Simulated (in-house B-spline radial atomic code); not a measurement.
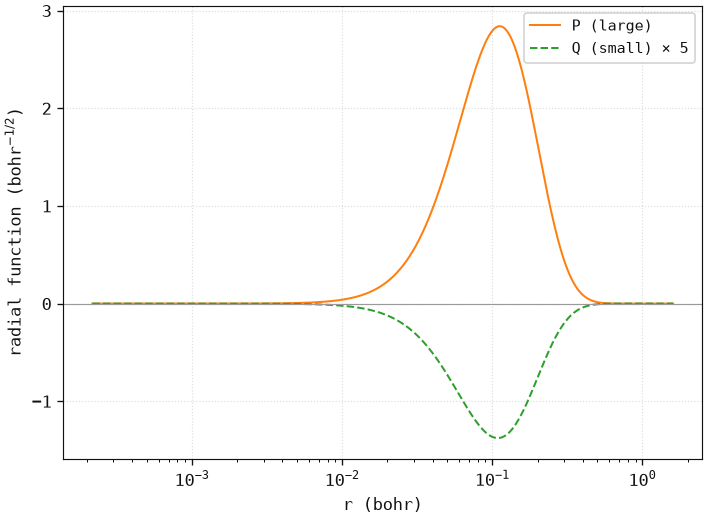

The U⁶⁶⁺ ion in the configuration [Ne] 3s2 3p5 3d8 5s1 (open shells shared over both j by 2j + 1). Level of theory: Dirac-Hartree-Fock, average of configuration, Fermi nucleus, basis-set limit. Computed with an in-house B-spline radial code.

```
Z = 92
electrons = 26.0
configuration = [Ne] 3s2 3p5 3d8 5s1
hamiltonian = dirac
method = hf
spin_polarised = False
nucleus = fermi
rms_radius = 5.8571
mass_number = 238
atomic_mass = 238.050786936
speed_of_light = 137.035999084
```

The plot shows the large and small radial components of one occupied spinor.

Which spinor (n, l, j) is it?

Answer. It is 3d5/2. The spinor has κ = −3: the large component has l = 2 and 0 radial nodes, the small one has l = 3. The small component carries 0.92 % of the norm; ⟨r⟩ = 0.133 bohr and the eigenvalue is −7837 eV. The nodes of P give n − l − 1 and its extent picks the shell; Q has as many nodes as P for κ < 0 and one more for κ > 0.

Run time: the calculation behind this needed 0.58 s on one thread (processor not recorded).
